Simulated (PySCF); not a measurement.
C$_{3}$H$_{7}$FOSi

```xyz
13

C     1.5560   -0.2947   -0.0166
C     0.1429   -0.1868    0.5338
C    -0.9193   -0.9520   -0.2715
O    -1.7357    0.1464   -0.7187
Si   -0.9174    1.3329    0.0682
F    -0.2741    2.3954   -0.9538
H     1.9217   -1.3177    0.0702
H     2.2277    0.3585    0.5366
H     1.5860   -0.0052   -1.0649
H     0.1367   -0.4712    1.5851
H    -0.5287   -1.4796   -1.1416
H    -1.5332   -1.6279    0.3238
H    -1.6671    2.1022    1.0317
```

Geometry: GFN2-xTB.

Method: PySCF 2.14.0, wB97X-D/def2-SVPD, SCF density, gas phase.

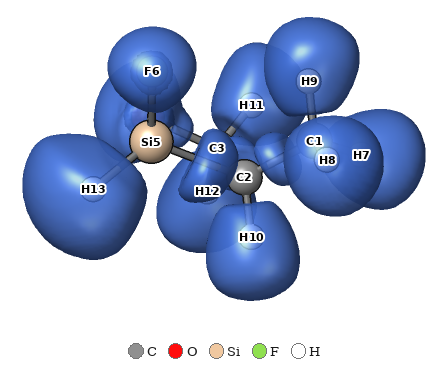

Figure 1. Isosurface of the electron localisation function at 0.75 (blue), seen from one side. Core shells and regions of very low density are left out.

**Describe the localisation domains.**

The surface consists of two regions between bonded C–C atoms (shared pairs), one region between bonded C–Si atoms (shared pairs), seven regions around hydrogen nuclei, one region on O in which the atom's valence shell and bonds are merged and one region wrapped around F (its lone pairs, merged into a ring or cap). Along the contacts the grid gives the following. C–O (1.44 Å): the ELF peaks at about 0.90 between the atoms; a polar covalent bond. C–C (1.52 Å): the ELF peaks at about 0.95 between the atoms: localised, covalent bonding.

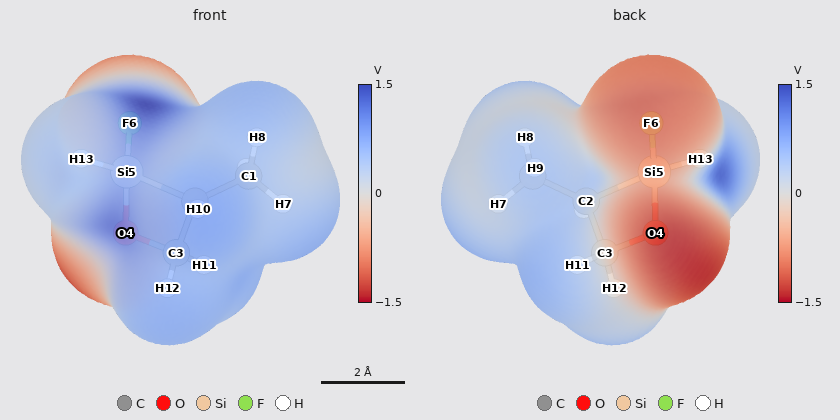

Figure 2. The molecular electrostatic potential painted on the density surface at 0.001 e/bohr³, seen from the front and from behind; red is negative and blue positive.

**Where is the surface potential most negative and most positive?**

The most negative region (about −1.4 V) lies over O4, the most positive (about +1.3 V) over Si5. O4 is a likely acceptor of a hydrogen bond.

**How polar is the molecule by this calculation?**

Its dipole moment is 2.56 D.

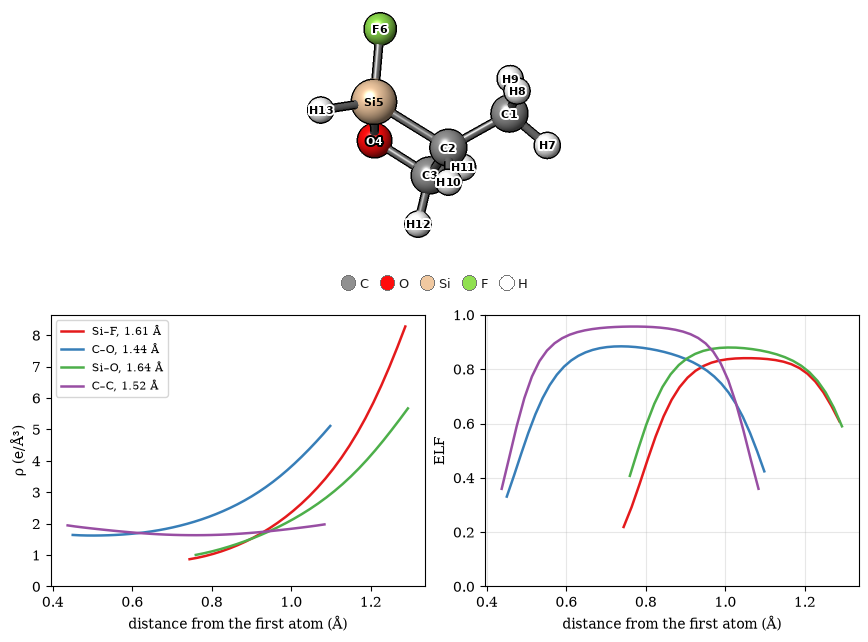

Figure 3. Total electron density and electron localisation function along straight lines between neighbouring atoms. The curves leave out the atomic cores. The structure is drawn too.

**Compare the contacts.**

Si–F (1.61 Å): the density is about 1 e/Å³ at the midpoint; the ELF peaks at about 0.85 in the valence shell of F, 0.6 Å from its nucleus, and is about 0.45 at the midpoint.
C–O (1.44 Å): the density is about 1.9 e/Å³ at the midpoint, with its minimum of 1.6 e/Å³ about 0.5 Å from C; the ELF peaks at about 0.90 between the atoms: a polar covalent bond.
Si–O (1.64 Å): ρ at the midpoint is about 1.2 e/Å³; the ELF peaks at about 0.90 between the atoms; a shared but strongly polarised pair.
C–C (1.52 Å): ρ is about 1.6 e/Å³ halfway; the ELF peaks at about 0.95 between the atoms; a shared electron pair.

Timing: the TDDFT wB97X-D/def2-SVPD run behind this (13 atoms in its input) took 15 s on one thread of AMD EPYC 9R45, with a peak memory of 0.81 GiB. The host was shared, so the time is rough.
